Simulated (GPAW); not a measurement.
# YPt₃: crystal density minus free atoms

YPt₃ in the cubic space group Pm3̄m, a = 4.121 Å. The map shows the electron density less that of free, spherical, neutral atoms set at the same places, in a plane through a Pt atom and its nearest neighbour. It comes from a density by PBE in GPAW (a 450 eV cutoff and 6 × 6 × 6 k-points). The geometry is the one relaxed with PBE. Red marks more electrons than in the free atoms, blue fewer; grey discs hide the 0.65 Å about each nucleus in or near the plane. Values under −0.12 e/Å³, found near nuclei, share the last colour.

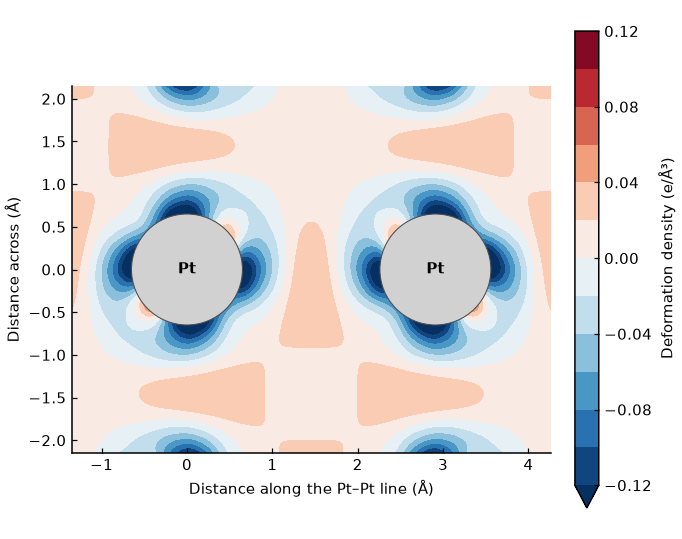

The two atoms are 2.91 Å apart, and the deformation density between them is highest about halfway, at 0.041 e/Å³. There is no strong ridge between the nuclei, as is usual for metals, whose bonding electrons are spread over the whole crystal. Summed over the region nearest to each atom, the charges are Pt −0.01 e and Y +0.04 e (positive: electrons lost). In the whole cell, more than half an ångström from the nuclei, the deformation density runs from −0.235 to 0.142 e/Å³. Whether YPt₃ takes this structure at room conditions isn't tested here.

Values given without a source come from calculations.

Run time: 21 s on 4 MPI ranks of Arm Neoverse N1, shared host (GPAW, SCF and density, PBE, YPt3, 4 atoms, k-mesh 6×6×6, cutoff 450 eV).
